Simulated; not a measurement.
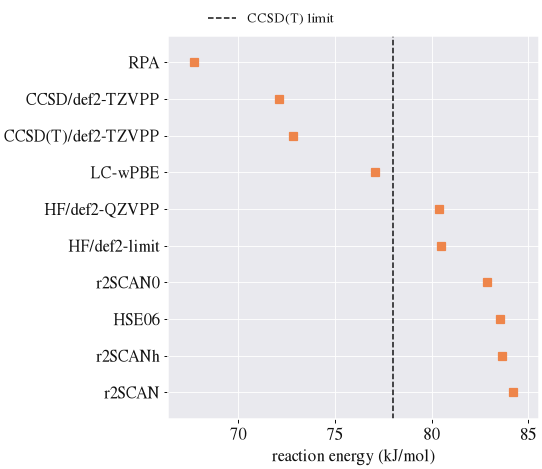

Electronic reaction energy of BSiNH₆O (NBO[SiH3]) + CH₃BrOSi (CO[Si]Br) [singlet] → BSiNH₅OBr (NB(Br)O[SiH3]) + CH₄OSi (CO[SiH]) [singlet] (SMILES in brackets) at several levels (functionals in def2-TZVPP unless a basis is named), isolated molecules at PBE0-D4 triple-zeta geometries, minima by their frequencies, no zero-point or thermal terms. The line is frozen-core CCSD(T) at the basis limit (MP2 extrapolated from triple and quadruple zeta, plus CCSD(T) less MP2 in a smaller set). RPA holds a correlation term that converges slowly with the basis, so part of the distance to the limit is basis error. The distance of CCSD/def2-TZVPP and CCSD(T)/def2-TZVPP to the limit includes basis error. The limit lies 5.2 kJ/mol from CCSD(T)/def2-TZVPP, so the line itself is uncertain by a part of that.

### Which level comes closest to the line (CCSD(T) limit), and which misses most?

Closest LC-wPBE (77.1 kJ/mol), against 78.0 kJ/mol; farthest RPA (67.7 kJ/mol).

### What range do the values span, the line included?

From 67.7 kJ/mol (RPA) to 84.2 kJ/mol (r2SCAN).

Known limits of this run: no scalar relativity up to krypton; outer-core shells are correlated without core-valence functions, which makes the correlated values less sure; one conformer of each flexible molecule.
